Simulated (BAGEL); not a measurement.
# triplet CH3AlF2S: levels of theory compared

Wanted: a comparison of 5 runs (UHF/3-21G, ROHF/6-31G*, UHF/6-31G*, ROHF/cc-pVDZ, UHF/cc-pVDZ) of triplet CH3AlF2S. 

The calculation is run with BAGEL 1.2.2.

30 further runs of the same task are left out: 30 set aside as unsound or not needed.

## 1. The system as given

CH3AlF2S: 8 atoms, total charge 0, spin state triplet. As SMILES of the parent species, `C[S][Al]([F])[F]`. The coordinates come from a PBE0-D4/def2-TZVP relaxation. That shape belongs to the parent species and isn't relaxed for this state.

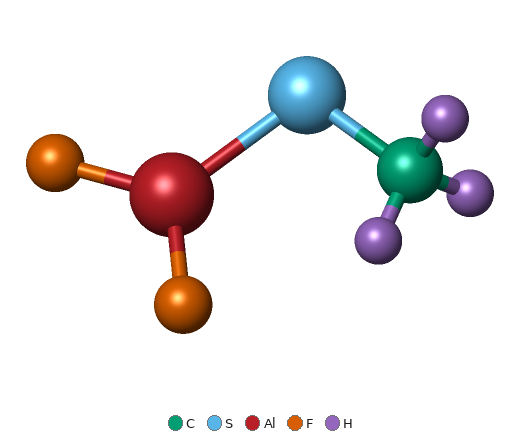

The structure, seen from a chosen angle (carbon teal, sulfur blue, aluminium red, fluorine orange, hydrogen purple).

## 2. A single-point energy at UHF/3-21G (density fitting with qzvpp-jkfit) (run 1)

Contents of hf.json:

```json
{ "bagel": [

{
  "title": "molecule",
  "basis": "3-21g",
  "df_basis": "qzvpp-jkfit",
  "angstrom": "true",
  "geometry": [
    { "atom": "C", "xyz": [      -0.685200,      -0.191000,       1.173500 ] },
    { "atom": "S", "xyz": [       0.485100,      -1.211200,       0.207700 ] },
    { "atom": "Al", "xyz": [       0.908100,       0.103300,      -1.431700 ] },
    { "atom": "F", "xyz": [       1.930400,      -0.347100,      -2.628200 ] },
    { "atom": "F", "xyz": [       0.210100,       1.587700,      -1.506300 ] },
    { "atom": "H", "xyz": [      -1.638200,      -0.714900,       1.221000 ] },
    { "atom": "H", "xyz": [      -0.283000,      -0.075000,       2.178400 ] },
    { "atom": "H", "xyz": [      -0.835000,       0.791100,       0.729900 ] }
  ]
},

{
  "title": "uhf",
  "nopen": 2
},

{
  "title": "print",
  "file": "orbitals.molden",
  "orbitals": "true"
}

]}
```

Command:

```
BAGEL_NUM_THREADS=1 BAGEL hf.json > hf.out
```

Output:

```text
* using 1 threads per process

  ===============================================================
  ===============================================================

  *** Geometry ***

  { "atom" : "C", "xyz" : [     -1.294840,     -0.360938,      2.217594 ] },
  { "atom" : "S", "xyz" : [      0.916706,     -2.288836,      0.392496 ] },
  { "atom" : "Al", "xyz" : [      1.716060,      0.195209,     -2.705521 ] },
[... 4 lines of this table left out ...]
  { "atom" : "H", "xyz" : [     -1.577921,      1.494962,      1.379311 ] },

  Number of auxiliary basis functions:      539

  Since a DF basis is specified, we compute 2- and 3-index integrals:
    o Being stored without compression. Storage requirement is 0.015 GB

  Number of basis functions:       59
  Number of electrons      :       56

    * METHOD: MOLECULE                             0.23

  *** Open-shell HF ***

  === Nuclear Repulsion ===
   277.5319790367

      * DIIS with orbital gradients will be used.

  === UHF iteration (3-21g) ===
      0       -873.08207873          0.05376309           0.12
      1       -873.26724421          0.03458648           0.12
      2       -873.32051760          0.02018982           0.12
[... 42 lines of this table left out ...]
     45       -873.34735348          0.00000001           0.12
    * SCF iteration converged.

    * S^2 (UHF) is 2.0091

    * Permanent dipole moment:
           (    1.039903,     0.785847,    -2.398492) a.u.

    * METHOD: UHF                                  5.67

    * METHOD: PRINT                                0.01

  ===============================================================
```

Run time: 6.9 s. Hardware: 1 thread of Intel Xeon Platinum 8488C (Sapphire Rapids), shared host; peak memory 0.1 GiB.

## 3. The energy at ROHF/6-31G(d) (density fitting with qzvpp-jkfit, spherical functions) (run 2)

Contents of input.json:

```json
{ "bagel": [

{
  "title": "molecule",
  "basis": "6-31gs.json",
  "df_basis": "qzvpp-jkfit",
  "angstrom": true,
  "geometry": [
    { "atom": "C", "xyz": [   -0.685200,   -0.191000,    1.173500 ] },
    { "atom": "S", "xyz": [    0.485100,   -1.211200,    0.207700 ] },
    { "atom": "Al", "xyz": [    0.908100,    0.103300,   -1.431700 ] },
    { "atom": "F", "xyz": [    1.930400,   -0.347100,   -2.628200 ] },
    { "atom": "F", "xyz": [    0.210100,    1.587700,   -1.506300 ] },
    { "atom": "H", "xyz": [   -1.638200,   -0.714900,    1.221000 ] },
    { "atom": "H", "xyz": [   -0.283000,   -0.075000,    2.178400 ] },
    { "atom": "H", "xyz": [   -0.835000,    0.791100,    0.729900 ] }
  ]
},
{
  "title": "rohf",
  "nopen": 2
},
{
  "title": "print",
  "file": "orbitals.molden",
  "orbitals": true
}

]}
```

The basis set 6-31G* is read from a file made from the Basis Set Exchange's data (not shown).

Command:

```
BAGEL_NUM_THREADS=1 BAGEL input.json > input.out
```

Output:

```text
* using 1 threads per process

  ===============================================================
  ===============================================================

  *** Geometry ***

  { "atom" : "C", "xyz" : [     -1.294840,     -0.360938,      2.217594 ] },
  { "atom" : "S", "xyz" : [      0.916706,     -2.288836,      0.392496 ] },
  { "atom" : "Al", "xyz" : [      1.716060,      0.195209,     -2.705521 ] },
[... 4 lines of this table left out ...]
  { "atom" : "H", "xyz" : [     -1.577921,      1.494962,      1.379311 ] },

  Number of auxiliary basis functions:      539

  Since a DF basis is specified, we compute 2- and 3-index integrals:
    o Being stored without compression. Storage requirement is 0.030 GB

  Number of basis functions:       84
  Number of electrons      :       56

    * METHOD: MOLECULE                             0.34

  *** Open-shell HF ***

  === Nuclear Repulsion ===
   277.5319790367

      * DIIS with orbital gradients will be used.

  === ROHF iteration (6-31gs.json) ===
      0       -877.55310624          0.04426104           0.19
      1       -877.76551005          0.03133004           0.18
      2       -877.84668851          0.01970324           0.19
[... 45 lines of this table left out ...]
     48       -877.90092612          0.00000001           0.19
    * SCF iteration converged.

    * S^2 (ROHF) is 2.0000

    * Permanent dipole moment:
           (    1.091645,     1.098251,    -2.338199) a.u.

    * METHOD: ROHF                                 9.32

    * METHOD: PRINT                                0.01

  ===============================================================
```

It took 11 s on 1 thread of Intel Xeon Platinum 8488C (Sapphire Rapids), shared host; peak memory 0.14 GiB.

Run 3 isn't shown in full; the table further down has it.

## 4. A single-point energy at ROHF/cc-pVDZ (density fitting with qzvpp-jkfit) (run 4)

Edit hf.json of step 2 so:

```diff
@@ -4,3 +4,3 @@
   "title": "molecule",
-  "basis": "3-21g",
+  "basis": "cc-pvdz.json",
   "df_basis": "qzvpp-jkfit",
@@ -19,12 +19,5 @@
 
-{
-  "title": "uhf",
-  "nopen": 2
-},
+{ "title": "rohf", "nopen": 2 },
 
-{
-  "title": "print",
-  "file": "orbitals.molden",
-  "orbitals": "true"
-}
+{ "title": "print", "file": "orbitals.molden", "orbitals": "true" }
```

The basis set cc-pVDZ is read from a file made from the Basis Set Exchange's data (not shown).

Command:

```
BAGEL_NUM_THREADS=1 BAGEL hf.json > hf.out
```

Output:

```text
* using 1 threads per process

  ===============================================================
  ===============================================================

  *** Geometry ***

  { "atom" : "C", "xyz" : [     -1.294840,     -0.360938,      2.217594 ] },
  { "atom" : "S", "xyz" : [      0.916706,     -2.288836,      0.392496 ] },
  { "atom" : "Al", "xyz" : [      1.716060,      0.195209,     -2.705521 ] },
[... 4 lines of this table left out ...]
  { "atom" : "H", "xyz" : [     -1.577921,      1.494962,      1.379311 ] },

  Number of auxiliary basis functions:      539

  Since a DF basis is specified, we compute 2- and 3-index integrals:
    o Being stored without compression. Storage requirement is 0.037 GB

  Number of basis functions:       93
  Number of electrons      :       56

    * METHOD: MOLECULE                             0.31

  *** Open-shell HF ***

  === Nuclear Repulsion ===
   277.5319790367

      * DIIS with orbital gradients will be used.

  === ROHF iteration (cc-pvdz.json) ===
      0       -877.56780210          0.03270888           0.21
      1       -877.78515449          0.02355936           0.22
      2       -877.87451871          0.01425435           0.21
[... 43 lines of this table left out ...]
     46       -877.93743526          0.00000001           0.21
    * SCF iteration converged.

    * S^2 (ROHF) is 2.0000

    * Permanent dipole moment:
           (    1.118480,     1.156820,    -2.505915) a.u.

    * METHOD: ROHF                                10.08

    * METHOD: PRINT                                0.01

  ===============================================================
```

Run time: 11 s. Hardware: 1 thread of Intel Xeon Platinum 8488C (Sapphire Rapids), shared host; peak memory 0.15 GiB.

## 5. The energy at UHF/cc-pVDZ (density fitting with qzvpp-jkfit) (run 5)

Contents of input.json:

```json
{ "bagel" : [

{
  "title" : "molecule",
  "basis" : "cc-pvdz.json",
  "df_basis" : "qzvpp-jkfit",
  "angstrom" : true,
  "geometry" : [
    { "atom" : "C", "xyz" : [      -0.685200,      -0.191000,       1.173500 ] },
    { "atom" : "S", "xyz" : [       0.485100,      -1.211200,       0.207700 ] },
    { "atom" : "Al", "xyz" : [       0.908100,       0.103300,      -1.431700 ] },
    { "atom" : "F", "xyz" : [       1.930400,      -0.347100,      -2.628200 ] },
    { "atom" : "F", "xyz" : [       0.210100,       1.587700,      -1.506300 ] },
    { "atom" : "H", "xyz" : [      -1.638200,      -0.714900,       1.221000 ] },
    { "atom" : "H", "xyz" : [      -0.283000,      -0.075000,       2.178400 ] },
    { "atom" : "H", "xyz" : [      -0.835000,       0.791100,       0.729900 ] }
  ]
},

{
  "title" : "uhf",
  "nopen" : 2
},

{
  "title" : "print",
  "file" : "orbitals.molden",
  "orbitals" : true
}

]}
```

The basis set cc-pVDZ is read from a file made from the Basis Set Exchange's data (not shown).

Command:

```
BAGEL_NUM_THREADS=1 BAGEL input.json > input.out
```

Output:

```text
* using 1 threads per process

  ===============================================================
  ===============================================================

  *** Geometry ***

  { "atom" : "C", "xyz" : [     -1.294840,     -0.360938,      2.217594 ] },
  { "atom" : "S", "xyz" : [      0.916706,     -2.288836,      0.392496 ] },
  { "atom" : "Al", "xyz" : [      1.716060,      0.195209,     -2.705521 ] },
[... 4 lines of this table left out ...]
  { "atom" : "H", "xyz" : [     -1.577921,      1.494962,      1.379311 ] },

  Number of auxiliary basis functions:      539

  Since a DF basis is specified, we compute 2- and 3-index integrals:
    o Being stored without compression. Storage requirement is 0.037 GB

  Number of basis functions:       93
  Number of electrons      :       56

    * METHOD: MOLECULE                             0.31

  *** Open-shell HF ***

  === Nuclear Repulsion ===
   277.5319790367

      * DIIS with orbital gradients will be used.

  === UHF iteration (cc-pvdz.json) ===
      0       -877.56780210          0.03270888           0.21
      1       -877.79064942          0.02349014           0.20
      2       -877.88063859          0.01419209           0.21
[... 42 lines of this table left out ...]
     45       -877.94308473          0.00000001           0.21
    * SCF iteration converged.

    * S^2 (UHF) is 2.0160

    * Permanent dipole moment:
           (    1.122463,     1.155952,    -2.512009) a.u.

    * METHOD: UHF                                  9.66

    * METHOD: PRINT                                0.01

  ===============================================================
```

Wall time 11 s (1 thread of Intel Xeon Platinum 8488C (Sapphire Rapids), shared host); peak memory 0.15 GiB.

## 6. All runs side by side

```csv
run,level,energy (Eh),dipole moment (D),⟨S²⟩,wall time
1,UHF/3-21G (density fitting with qzvpp-jkfit),-873.347353,6.94,2.009,6.9 s
2,"ROHF/6-31G* (density fitting with qzvpp-jkfit, spherical functions)",-877.900926,7.13,2.000,11 s
3,"UHF/6-31G* (density fitting with qzvpp-jkfit, spherical functions)",-877.906424,7.14,2.015,9.9 s
4,ROHF/cc-pVDZ (density fitting with qzvpp-jkfit),-877.937435,7.57,2.000,11 s
5,UHF/cc-pVDZ (density fitting with qzvpp-jkfit),-877.943085,7.59,2.016,11 s
```

## 7. What came out

```
            quantity          value
 run 5: total energy  -877.94308 Eh
run 5: dipole moment         7.59 D
         run 5: ⟨S²⟩          2.016
```

**Reading.** The dipole moment (its size) runs from 6.94 D (UHF/3-21G) to 7.59 D (UHF/cc-pVDZ). All runs together took 50 s, the longest 11 s.
